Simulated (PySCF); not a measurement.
## Excited-state calculation of C7H3FO2

- system: C7H3FO2, SMILES C#Cc1cocc(F)c1=O
- method: TDDFT B3LYP/ANO-RCC-VDZP, vertical, gas phase, core orbitals frozen in the response (PySCF 2.14.0)

The run did not end well. The geometry comes from this level: GFN2-xTB.

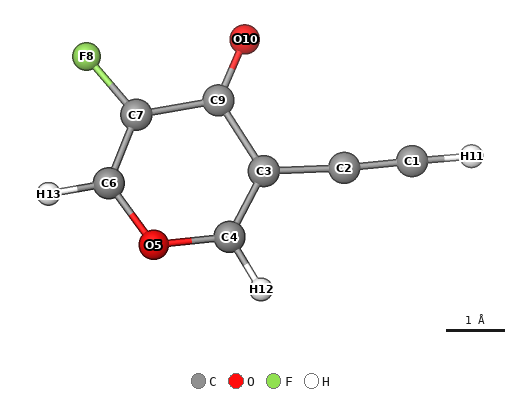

Fig. 1: The structure (ball-and-stick view, seen at a tilt; atoms are numbered from 1 in the order of the input).

## Input
```
{"job": {"kind": "uv", "xc": "B3LYP", "basis": "ANO-RCC-VDZP", "nstates": 3, "ntriplets": 5, "tda": false, "scf": {"diis": false, "max_cycle": 88}}, "charge": 0, "multiplicity": 1}
C      3.170351     0.472322    -0.085521
C      2.004443     0.187500    -0.067594
C      0.615146    -0.066030    -0.035944
C      0.132494    -1.323915    -0.165571
O     -1.166567    -1.648002    -0.148425
C     -2.053089    -0.658591     0.009224
C     -1.693504     0.632186     0.150505
F     -2.657563     1.552472     0.302873
C     -0.294844     1.086982     0.144375
O      0.056456     2.239031     0.268761
H      4.193114     0.704815    -0.103048
H      0.770036    -2.186625    -0.298698
H     -3.080862    -0.991658     0.011335
```

The first line tells a small driver script what to run in PySCF; the rest is the geometry in Å.

Launched with:
```bash
OMP_NUM_THREADS=1 python <driver script> task.json out
```

## What the program printed
```
final grid: 128592 points
cycle   1  E = -518.6462029542  dE =  2.180e+00  |g| = 1.036e+00  |ddm| = 5.650e+00
cycle   2  E = -515.2851194765  dE =  3.361e+00  |g| = 3.173e+00  |ddm| = 4.575e+00
cycle   3  E = -485.0717312694  dE =  3.021e+01  |g| = 8.908e+00  |ddm| = 1.307e+01
cycle   4  E = -365.7331804814  dE =  1.193e+02  |g| = 1.820e+01  |ddm| = 1.815e+01
cycle   5  E = -257.0542616989  dE =  1.087e+02  |g| = 1.778e+01  |ddm| = 2.800e+01
cycle   6  E = -227.1527654054  dE =  2.990e+01  |g| = 2.128e+01  |ddm| = 6.269e+01
cycle   7  E = -190.6522879211  dE =  3.650e+01  |g| = 1.814e+01  |ddm| = 6.405e+01
cycle   8  E = -106.6788126160  dE =  8.397e+01  |g| = 1.969e+01  |ddm| = 8.748e+01
cycle   9  E = -192.1231362182  dE = -8.544e+01  |g| = 1.775e+01  |ddm| = 1.089e+02
cycle  10  E = -106.1126085340  dE =  8.601e+01  |g| = 1.941e+01  |ddm| = 1.070e+02
[... 68 cycles left out ...]
cycle  79  E = -175.6858205046  dE = -6.508e+01  |g| = 1.669e+01  |ddm| = 1.438e+02
cycle  80  E = -110.6018078595  dE =  6.508e+01  |g| = 1.984e+01  |ddm| = 1.438e+02
cycle  81  E = -175.6858205046  dE = -6.508e+01  |g| = 1.669e+01  |ddm| = 1.438e+02
cycle  82  E = -110.6018078595  dE =  6.508e+01  |g| = 1.984e+01  |ddm| = 1.438e+02
cycle  83  E = -175.6858205046  dE = -6.508e+01  |g| = 1.669e+01  |ddm| = 1.438e+02
cycle  84  E = -110.6018078595  dE =  6.508e+01  |g| = 1.984e+01  |ddm| = 1.438e+02
cycle  85  E = -175.6858205046  dE = -6.508e+01  |g| = 1.669e+01  |ddm| = 1.438e+02
cycle  86  E = -110.6018078595  dE =  6.508e+01  |g| = 1.984e+01  |ddm| = 1.438e+02
cycle  87  E = -175.6858205046  dE = -6.508e+01  |g| = 1.669e+01  |ddm| = 1.438e+02
cycle  88  E = -110.6018078595  dE =  6.508e+01  |g| = 1.984e+01  |ddm| = 1.438e+02
SCF not converged, last energy = -110.6018078595
```

## What the run reported

| quantity | value |
| --- | --- |
| outcome | not converged |
| total energy | −110.601808 hartree |
| HOMO | −124.60 eV |
| LUMO | −122.35 eV |
| dipole moment | 494.82 D |
| hardware | 1 CPU thread, shared host |
| wall time | 2.1 min |
| peak memory | 0.69 GiB |

Some settings of this run were drawn to be unusual or wrong. The run did not converge. At least one of its steps failed, so the values that rest on that step are not results.

Hardware used: one thread of Intel Xeon Platinum 8488C. The machine was shared with other jobs.
